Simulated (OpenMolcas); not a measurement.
## Single-point calculation of CF3 (charge +2) (part 1 of 2)

System: CF3, charge +2, multiplicity 2.
Method: HF/3-21G, UHF (OpenMolcas 26.06).

The geometry is that of the parent species in another charge or spin state. The geometry comes from this level: PBE0-D4/def2-TZVP.

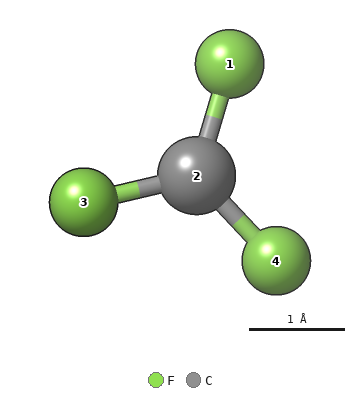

The input geometry (ball-and-stick view, seen on its broad side; atoms are numbered from 1 in the order of the input). Bond lengths as drawn: C–F 1.23 Å.

## Input
```
* CF3 Hartree-Fock
&GATEWAY
BasLib
$CurrDir
Coord
mol.xyz
Basis
3-21G
Group
NoSym
&SEWARD
&SCF
UHF
Charge
2
Spin
2
Thresholds
1e-10 1e-07 1e-07 1e-05
PrOrbitals
1 2
```

## File mol.xyz
```
4

F      0.698600    -0.114600     1.005400
C      0.000000     0.000000     0.000000
F     -0.609500    -0.973400    -0.439400
F     -0.089000     1.088000    -0.566000
```

Run on 1 thread of Arm Neoverse V2, 24 GiB of memory available, shared host.

Command:
```bash
export MOLCAS_MEM=1860
pymolcas calc.input > calc.log
```

## What the program printed
```
--- Start Module: gateway ---

                                              &GATEWAY

                       available to each process: 1.9 GB of memory, 1 thread

 Basis Set     1 Label: F.3-21G
 Basis set is read from library:.
 basistype.tbl is not found

 Basis Set     2 Label: C.3-21G
 Basis set is read from library:.
 basistype.tbl is not found

 Basis Set     3 Label: F.3-21G
 Basis set is read from library:.
 basistype.tbl is not found

++    Symmetry information:
      ---------------------

                    Character Table for C1

                             E
                    a        1  x, y, xy, Rz, z, xz, Ry, yz, Rx, I
--

++    Basis set information:
      ----------------------

      Basis set label: F.3-21G.........

      Electronic valence basis set:
      ------------------
      Associated Effective Charge   9.000000 au
      Associated Actual Charge      9.000000 au
      Nuclear Model: Point charge

      Shell  nPrim  nBasis  Cartesian Spherical Contaminant
         s       6       3        X
         p       3       2        X

      Basis set label: C.3-21G.........

      Electronic valence basis set:
      ------------------
      Associated Effective Charge   6.000000 au
      Associated Actual Charge      6.000000 au
      Nuclear Model: Point charge

      Shell  nPrim  nBasis  Cartesian Spherical Contaminant
         s       6       3        X
         p       3       2        X

      Basis set label: F.3-21G.........

      Electronic valence basis set:
      ------------------
      Associated Effective Charge   9.000000 au
      Associated Actual Charge      9.000000 au
      Nuclear Model: Point charge

      Shell  nPrim  nBasis  Cartesian Spherical Contaminant
         s       6       3        X
         p       3       2        X
--

++    Molecular structure info:
      -------------------------

                    ************************************************
                    **** Cartesian Coordinates / bohr, angstrom ****
                    ************************************************

     Center  Label                x              y              z                     x              y              z
        1      F1               1.320163      -0.216563       1.899931              0.698600      -0.114600       1.005400
        2      C2               0.000000       0.000000       0.000000              0.000000       0.000000       0.000000
        3      F3              -1.151788      -1.839459      -0.830346             -0.609500      -0.973400      -0.439400
        4      F4              -0.168186       2.056022      -1.069585             -0.089000       1.088000      -0.566000

                    ***************************************
                    *    InterNuclear Distances / bohr    *
                    ***************************************

               1 F1            2 C2            3 F3            4 F4
    1 F1       0.000000
    2 C2       2.323675        0.000000
    3 F3       4.024766        2.323726        0.000000
    4 F4       4.024655        2.323688        4.024858        0.000000

                    *******************************************
                    *    InterNuclear Distances / angstrom    *
                    *******************************************

               1 F1            2 C2            3 F3            4 F4
    1 F1       0.000000
    2 C2       1.229636        0.000000
    3 F3       2.129815        1.229663        0.000000
    4 F4       2.129755        1.229643        2.129863        0.000000

                    **************************************
                    *    Valence Bond Angles / degree    *
                    **************************************
                          Atom centers                 Phi
                      1 F1       2 C2       3 F3       120.00
                      1 F1       2 C2       4 F4       120.00
                      3 F3       2 C2       4 F4       120.00
--

            Nuclear Potential Energy            130.09279199 au

--- Stop Module: gateway /rc=_RC_ALL_IS_WELL_ ---

--- Start Module: seward ---

                                              &SEWARD

                       available to each process: 1.9 GB of memory, 1 thread

               SEWARD will generate:
                  Multipole Moment integrals up to order  2
                  Kinetic Energy integrals
                  Nuclear Attraction integrals (point charge)
                  One-Electron Hamiltonian integrals
                  Velocity integrals
                  Orbital angular momentum around (  0.0001   0.0000   0.0000 )
                  Velocity quadrupole around (  0.0001   0.0000   0.0000 )
                  Two-Electron Repulsion integrals

                   Integrals are discarded if absolute value <: 1.00E-14
                   Integral cutoff threshold is set to       <: 1.00E-16

            Nuclear Potential Energy            130.09279199 au

      Basis set specifications :
      Symmetry species         a
      Basis functions           36

--- Stop Module: seward /rc=_RC_ALL_IS_WELL_ ---

--- Start Module: scf ---

                                                &SCF

                       available to each process: 1.9 GB of memory, 1 thread

++    Input section:
      --------------

      Header of the integral files:

      Cartesian coordinates in angstrom:
      -----------------------------------------------------
      No.  Label        X            Y            Z
      -----------------------------------------------------
       1   F1         0.69860000  -0.11460000   1.00540000
       2   C2         0.00000000   0.00000000   0.00000000
       3   F3        -0.60950000  -0.97340000  -0.43940000
       4   F4        -0.08900000   1.08800000  -0.56600000
      -----------------------------------------------------
      Nuclear repulsion energy =  130.09279199
--

++    Orbital specifications:
      -----------------------

      Symmetry species               1
                                     a
      Frozen orbitals                0
      Start temperature = 0.500
      End temperature   = 0.010
      Temperature Factor= 0.460
      Deleted orbitals               0
      Total number of orbitals      36
      Number of basis functions     36
--

      Molecular charge                           2.000

++    Optimization specifications:
      ----------------------------

      SCF Algorithm: Conventional USCF
      D(i)-D(i-1) density differences are used
      Number of density matrices in core                 5
      Maximum number of NDDO SCF iterations            400
      Maximum number of HF SCF iterations              400
      Threshold for SCF energy change             1.00E-10
      Threshold for density matrix                1.00E-07
      Threshold for Fock matrix                   1.00E-07
      Threshold for linear dependence             1.00E-09
      Threshold at which DIIS is turned on        1.50E-01
      Maximum depth in the DIIS procedure                5
      Maximum depth in the BFGS Hessian update          30
      Threshold at which QNR/C2DIIS is turned on  7.50E-02
      Threshold for Norm(delta) (QNR/C2DIIS)      1.00E-05
      All orbitals punched on: UHFORB
--

      Input vectors read from INPORB
      Orbital file label: *Guess orbitals

++ Convergence information
                               UHF SCF        iterations: Energy and convergence statistics

Iter     Tot. SCF        One-elec.       Two-elec.     Energy      Max Dij or  Max Fij      DNorm      TNorm      AccCon     Time
         Energy          Energy          Energy        Change      Delta Norm                                                in Sec.
   1  -327.750751413  -692.708965805   234.865422406   0.00E+00    1.34E-01*   4.99E-01*    7.82E+00   9.86E+01   None         0.
   2  -331.420240103  -698.122476845   236.609444757  -3.67E+00*   3.69E-01*   1.93E-01*    3.68E+00   9.87E+01   EDIIS        0.
   3  -332.520700082  -696.123217048   233.509724980  -1.10E+00*   2.13E-01*   1.25E-01*    2.04E+00   9.83E+01   EDIIS        0.
   4  -332.750090402  -698.501799090   235.658916703  -2.29E-01*   1.68E-01*   7.64E-02*    6.77E-01   9.86E+01   EDIIS        0.
   5  -332.854412535  -696.881773167   233.934568646  -1.04E-01*   1.15E-01*   5.57E-02*    7.92E-01   9.83E+01   EDIIS        0.
   6  -332.943848601  -697.929982781   234.893342195  -8.94E-02*   4.37E-02*   4.57E-02*    4.36E-01   9.85E+01   EDIIS        0.
   7  -332.949074829  -697.286008310   234.244141495  -5.23E-03*   5.11E-02*   2.50E-02*    2.22E-01   9.84E+01   EDIIS        0.

       Fermi aufbau procedure completed!
      nOcc(alpha)=   16
      nOcc(beta) =   15

   8  -332.950513317  -697.668643633   234.625338331  -1.44E-03*   1.45E-02*   7.28E-03*    9.60E-02   9.85E+01   c2DIIS       0.
   9  -332.951102802  -697.521669515   234.477774728  -5.89E-04*   1.09E-02*   4.21E-03*    3.56E-02   9.84E+01   QNRc2DIIS    0.
  10  -332.951154549  -697.528607767   234.484661232  -5.17E-05*   1.24E-02*   2.03E-03*    1.55E-02   9.84E+01   QNRc2DIIS    0.
  11  -332.951174398  -697.522424387   234.478458003  -1.98E-05*   1.84E-03*   4.24E-04*    1.69E-02   9.84E+01   QNRc2DIIS    0.
  12  -332.951175655  -697.528652809   234.484685168  -1.26E-06*   1.85E-03*   2.85E-04*    2.55E-03   9.84E+01   QNRc2DIIS    0.
  13  -332.951176221  -697.526945607   234.482977400  -5.66E-07*   4.53E-04*   6.08E-05*    2.48E-03   9.84E+01   QNRc2DIIS    0.
  14  -332.951176277  -697.526748173   234.482779910  -5.59E-08*   1.04E-03*   9.22E-05*    4.91E-04   9.84E+01   QNRc2DIIS    0.
  15  -332.951176130  -697.525724948   234.481756833   1.47E-07*   2.97E-03*   2.36E-04*    1.32E-03   9.84E+01   QNRc2DIIS    0.
  16  -332.951176135  -697.526774651   234.482806531  -5.00E-09*   2.05E-04*   1.96E-05*    3.22E-03   9.84E+01   QNRc2DIIS    0.
  17  -332.951176138  -697.526827314   234.482859191  -3.27E-09*   3.24E-05*   7.04E-06*    2.70E-04   9.84E+01   QNRc2DIIS    0.
  18  -332.951176138  -697.526807421   234.482839297  -9.21E-11    3.36E-05*   3.03E-06*    3.90E-05   9.84E+01   QNRc2DIIS    0.
  19  -332.951176138  -697.526799865   234.482831741  -2.88E-11    2.34E-05*   4.03E-07*    3.82E-05   9.84E+01   QNRc2DIIS    0.
  20  -332.951176138  -697.526791992   234.482823868   2.27E-13*   5.35E-06    1.55E-06*    2.55E-05   9.84E+01   QNRc2DIIS    0.
  21  -332.951176138  -697.526794038   234.482825914  -5.68E-14    2.70E-07    1.09E-06*    5.78E-06   9.84E+01   QNRc2DIIS    0.
  22  -332.951176138  -697.526794018   234.482825894  -3.98E-13    8.57E-06    1.12E-06*    3.05E-07   9.84E+01   QNRc2DIIS    0.
  23  -332.951176138  -697.526791705   234.482823581   6.25E-13*   1.16E-05*   1.69E-06*    9.24E-06   9.84E+01   QNRc2DIIS    0.
  24  -332.951176138  -697.526794851   234.482826728  -9.09E-13    3.46E-06    7.49E-07*    1.26E-05   9.84E+01   QNRc2DIIS    0.
  25  -332.951176138  -697.526796318   234.482828194  -3.41E-13    1.14E-06    4.70E-07*    3.77E-06   9.84E+01   QNRc2DIIS    0.
  26  -332.951176138  -697.526796597   234.482828473   4.55E-13*   1.60E-07    3.96E-07*    1.24E-06   9.84E+01   QNRc2DIIS    0.
  27  -332.951176138  -697.526796556   234.482828432   5.68E-14*   2.78E-07    4.07E-07*    1.75E-07   9.84E+01   QNRc2DIIS    0.
  28  -332.951176138  -697.526796624   234.482828501  -2.84E-13    5.75E-06    3.81E-07*    3.03E-07   9.84E+01   QNRc2DIIS    0.
  29  -332.951176138  -697.526798263   234.482830139  -5.68E-13    6.20E-07    9.67E-08     6.26E-06   9.84E+01   QNRc2DIIS    0.

       Convergence after  29 Iterations
--

 *****************************************************************************************************************************
 *                                             SCF/KS-DFT Program, Final results                                             *
 *                                                       Final Results                                                       *
 *****************************************************************************************************************************

::    Total SCF energy                               -332.9511761381
      One-electron energy                            -697.5267982632
      Two-electron energy                             234.4828301395
      Nuclear repulsion energy                        130.0927919857
      Kinetic energy (interpolated)                   331.4437115230
      Virial theorem                                    1.0045481768
      Total spin, S(S+1)                                0.7769878000
      Total spin, S                                     0.5134040655
      Max non-diagonal density matrix element           0.0000005260
      Max non-diagonal Fock matrix element              0.0000001408

      All orbitals with orbital energies smaller than  E(LUMO)+0.5 are printed

++    Molecular orbitals:
      -------------------

      Title: UHF orbitals (alpha)

      Molecular orbitals for symmetry species 1: a

      Basis set list:
        1 F1     1s                 10 C2     1s                 19 F3     1s                 28 F4     1s
        2 F1     1s                 11 C2     1s                 20 F3     1s                 29 F4     1s
        3 F1     1s                 12 C2     1s                 21 F3     1s                 30 F4     1s
        4 F1     2px                13 C2     2px                22 F3     2px                31 F4     2px
        5 F1     2px                14 C2     2px                23 F3     2px                32 F4     2px
        6 F1     2py                15 C2     2py                24 F3     2py                33 F4     2py
        7 F1     2py                16 C2     2py                25 F3     2py                34 F4     2py
        8 F1     2pz                17 C2     2pz                26 F3     2pz                35 F4     2pz
        9 F1     2pz                18 C2     2pz                27 F3     2pz                36 F4     2pz

  Index Energy  Occupation Coefficients ...

    1  -27.1188    1.0000         19 F3     1s     (-0.504),    28 F4     1s     ( 0.812),

    2  -27.1188    1.0000          1 F1     1s     ( 0.740),    19 F3     1s     (-0.621),

    3  -27.1187    1.0000          1 F1     1s     ( 0.605),    19 F3     1s     ( 0.570),    28 F4     1s     ( 0.523),

    4  -12.3394    1.0000         10 C2     1s     ( 0.986),

    5   -2.6234    1.0000          3 F1     1s     ( 0.407),    21 F3     1s     ( 0.407),    30 F4     1s     ( 0.407),

    6   -2.5239    1.0000         21 F3     1s     (-0.459),    30 F4     1s     ( 0.610),

    7   -2.5239    1.0000          3 F1     1s     ( 0.617),    21 F3     1s     (-0.439),

    8   -1.7174    1.0000          3 F1     1s     ( 0.276),     8 F1     2pz    ( 0.191),     9 F1     2pz    ( 0.171),    10 C2     1s     ( 0.151),
                                  11 C2     1s     (-0.264),    12 C2     1s     (-0.204),    21 F3     1s     ( 0.276),    24 F3     2py    (-0.185),
                                  25 F3     2py    (-0.166),    30 F4     1s     ( 0.276),    33 F4     2py    ( 0.207),    34 F4     2py    ( 0.185),

    9   -1.6648    1.0000          6 F1     2py    ( 0.280),     7 F1     2py    ( 0.252),    15 C2     2py    ( 0.269),    21 F3     1s     ( 0.274),
                                  22 F3     2px    (-0.149),    24 F3     2py    (-0.174),    30 F4     1s     (-0.182),    31 F4     2px    ( 0.151),
                                  35 F4     2pz    ( 0.232),    36 F4     2pz    ( 0.203),

   10   -1.6648    1.0000          3 F1     1s     (-0.263),     4 F1     2px    (-0.166),     5 F1     2px    (-0.137),     8 F1     2pz    (-0.198),
                                   9 F1     2pz    (-0.161),    13 C2     2px    ( 0.139),    17 C2     2pz    ( 0.242),    24 F3     2py    (-0.204),
                                  25 F3     2py    (-0.181),    26 F3     2pz    ( 0.198),    27 F3     2pz    ( 0.181),    30 F4     1s     ( 0.212),
                                  33 F4     2py    ( 0.255),    34 F4     2py    ( 0.215),

   11   -1.6041    1.0000          4 F1     2px    (-0.226),     5 F1     2px    (-0.204),     8 F1     2pz    ( 0.165),     9 F1     2pz    ( 0.149),
                                  13 C2     2px    (-0.203),    14 C2     2px    (-0.120),    17 C2     2pz    ( 0.148),    22 F3     2px    (-0.226),
                                  23 F3     2px    (-0.204),    26 F3     2pz    ( 0.165),    27 F3     2pz    ( 0.149),    31 F4     2px    (-0.226),
                                  32 F4     2px    (-0.204),    35 F4     2pz    ( 0.165),    36 F4     2pz    ( 0.149),

   12   -1.5097    1.0000          6 F1     2py    ( 0.345),     7 F1     2py    ( 0.318),    15 C2     2py    (-0.173),    24 F3     2py    ( 0.297),
                                  25 F3     2py    ( 0.289),    33 F4     2py    ( 0.297),    34 F4     2py    ( 0.289),

   13   -1.5097    1.0000          4 F1     2px    ( 0.158),     5 F1     2px    ( 0.158),     8 F1     2pz    ( 0.242),     9 F1     2pz    ( 0.241),
                                  17 C2     2pz    (-0.148),    22 F3     2px    ( 0.182),    23 F3     2px    ( 0.172),    26 F3     2pz    ( 0.286),
                                  27 F3     2pz    ( 0.268),    31 F4     2px    ( 0.192),    32 F4     2px    ( 0.179),    35 F4     2pz    ( 0.278),
                                  36 F4     2pz    ( 0.263),
```
